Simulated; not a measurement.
SiH6O2F2: several calculations on one system

Part 1: Relaxation

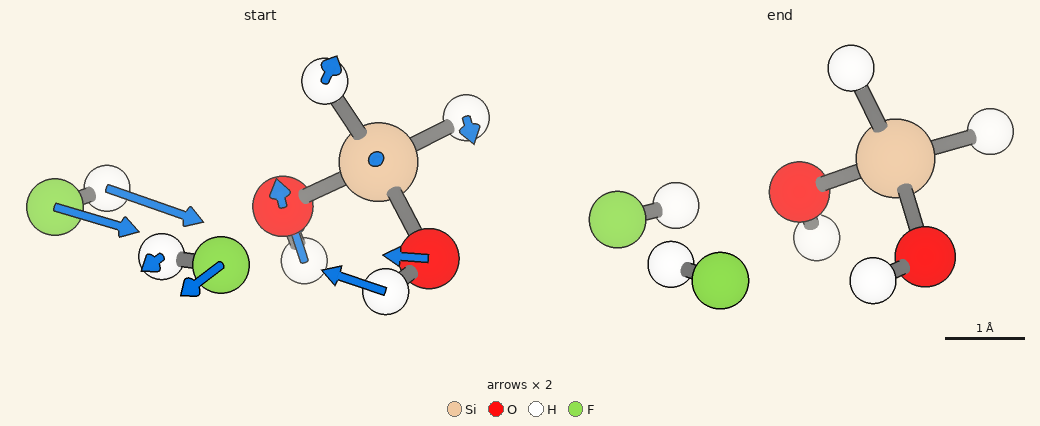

The structure of SiH₆O₂F₂ before (left) and after (right) a relaxation, at one scale. The blue arrows give the displacements, magnified 2 times.

A ball-and-stick model, seen from a free direction.

The run was meant to prepare an end point of a later path (reaction) calculation, from a guessed geometry; whether the relaxed structure still is that end point isn't judged here.

Theory: RHF/def2-SVP. (no spin polarisation; force threshold 0.03 eV/Å; at most 50 steps)

> Describe what moved and what it gained.

After 8 geometry steps the energy has fallen by 7.44 kcal/mol. The largest force component goes from 1.2 to 0.028 eV/Å. The atom that moves furthest after the best rigid fit is an H atom (0.69 Å). By element the largest moves are H 0.69 Å, F 0.59 Å, O 0.30 Å, Si 0.12 Å. Near-neighbour distances that change, for instance: O–Si 1.723 → 1.683 Å, F–H 0.899 → 0.925 Å, O–Si 1.635 → 1.629 Å. Among the angles between lasting bonds that change: Si–O–H 115.4° → 118.2°. The run took 10 s on 2 threads of AMD EPYC 7R43 64-Core Processor (Zen 3), on a shared host, peak memory 0.21 GiB.

Limits of the set-up: Hartree-Fock leaves out electron correlation.

Part 2: Relaxation

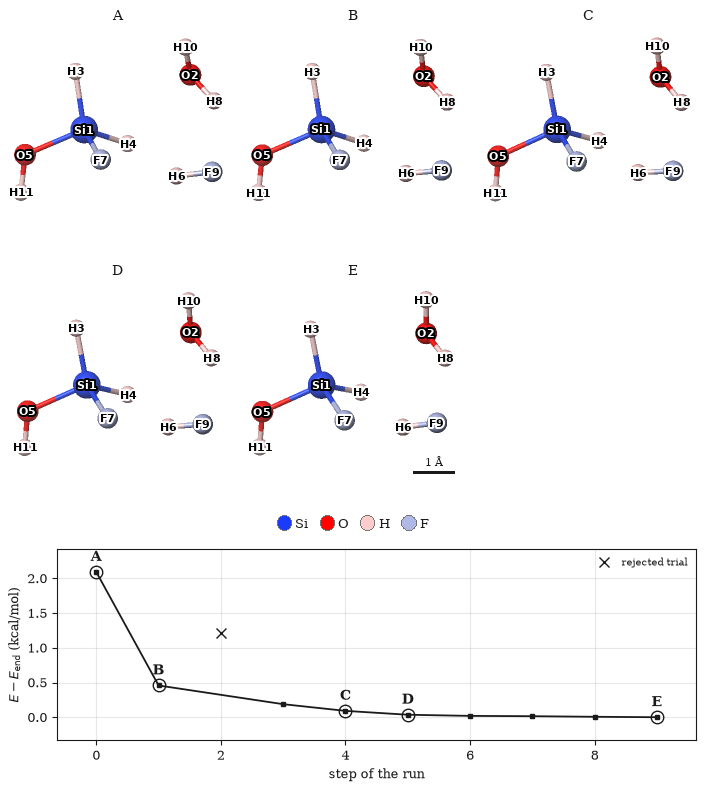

Frames of a relaxation of SiH₆O₂F₂, marked on the history of the run. A ball-and-stick model, seen at a tilt.

The run was meant to prepare an end point of a later path (reaction) calculation, from a guessed geometry; whether the relaxed structure still is that end point isn't judged here.

All numbers below come from RHF/def2-SVP. Set-up: no spin polarisation; force threshold 0.03 eV/Å; at most 50 steps.

Question: What happens along the run?

Answer: Over 8 accepted moves (9 points after the start) the energy falls by 2.09 kcal/mol. The largest force component goes from 0.58 to 0.013 eV/Å. The line search rejected the trial step at point 2 of the run, counted from 0. The largest moves after the best rigid fit, 0.28 Å, are those of H3 and H10. By element the largest moves are H 0.28 Å, F 0.27 Å, O 0.15 Å, Si 0.09 Å. Among the contacts that change: Si1–F7 1.654 → 1.636 Å, H6–F9 0.898 → 0.912 Å, O2–H8 0.955 → 0.949 Å. From step 0 to 1: H6 moves most (0.19 Å), energy −1.63 kcal/mol. From step 1 to 4: H10 moves most (0.11 Å), energy −0.37 kcal/mol. From step 4 to 5: F7 moves most (0.06 Å), energy −0.06 kcal/mol. From step 5 to 9: H10 moves most (0.11 Å), energy −0.04 kcal/mol.

| step | E − E(0), kcal/mol | largest force component, eV/Å | note |
| --- | --- | --- | --- |
| 0 | 0.00 | 0.5802 |  |
| 1 | -1.63 | 0.2402 |  |
| 2 | -0.88 | 0.9329 | rejected |
| 3 | -1.90 | 0.2716 |  |
| 4 | -2.00 | 0.1008 |  |
| 5 | -2.06 | 0.0411 |  |
| 6 | -2.07 | 0.0633 |  |
| 7 | -2.08 | 0.1247 |  |
| 8 | -2.09 | 0.0601 |  |
| 9 | -2.09 | 0.0131 |  |

Limits of the set-up: Hartree-Fock leaves out electron correlation.

Part 3: Path

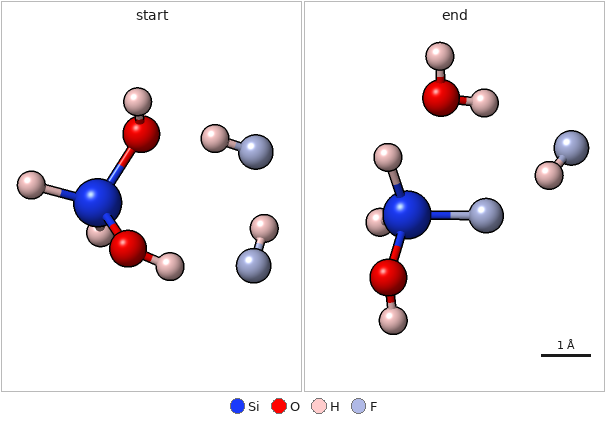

The two relaxed end points of a path for SiH6O2F2. The picture is a ball-and-stick view, seen at a tilt.

The calculation used an electronic-structure code, RHF/def2-SVP.

Set-up: 5 movable images; climbing image; force threshold 0.03 eV/Å; iteration limit 60.

Start:
```xyz
11

Si   -0.8270    0.1882   -1.0616
O    -0.0447   -1.2227   -0.5815
H    -1.3116    0.0062   -2.4364
H    -1.9112    0.3343   -0.0809
O     0.2032    1.4504   -1.0677
H     0.8819    0.4585    1.9796
F     0.8856    1.3352    1.7179
H     0.3701   -1.4039    1.0400
F     0.6339   -1.2519    1.9139
H     0.5583   -1.6289   -1.1888
H     0.5614    1.7346   -0.2347
```

End:
```xyz
11

Si   -0.3596    0.9293   -0.7458
O    -0.3407   -1.9492   -0.0386
H     0.1872    0.1773   -1.8688
H    -1.6960    0.5572   -0.2796
O    -0.3144    2.5058   -1.1843
H     1.1601   -0.4043    1.7367
F     0.6433    0.7761    0.5382
H     0.0276   -2.0370    0.8316
F     1.2436   -1.1699    2.2244
H     0.1329   -2.5672   -0.5750
H    -0.6842    3.1818   -0.6391
```

**What barrier does the band find between them, and by what path?**

The energy climbs by 28.0 kcal/mol to image 2 and then falls by 31.2 kcal/mol, so the end point sits at −3.2 kcal/mol. Breaking: H6–F7 (0.91 → 1.13 at the top → 1.76 Å), H8–F9 (0.93 → 1.28 at the top → 2.04 Å), Si1–O2 (1.68 → 1.79 at the top → 2.96 Å). Forming: H6–F9 (1.73 → 1.12 at the top → 0.91 Å), O2–H8 (1.68 → 1.07 at the top → 0.95 Å), Si1–F7 (3.46 → 2.13 at the top → 1.64 Å). The band is converged.

Energies of the converged images:

```tsv
image	path (Å)	E (kcal/mol)
0	0.00	0.0
1	1.01	1.7
2	2.03	28.0
3	3.06	13.7
4	4.09	3.5
5	5.13	-1.4
6	6.16	-3.2
```

The geometry at the top of the path:

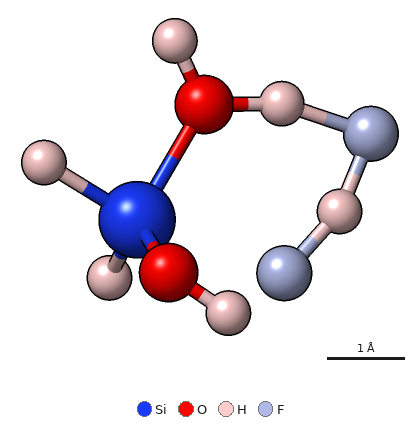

Limits of the set-up: Hartree-Fock leaves out electron correlation.
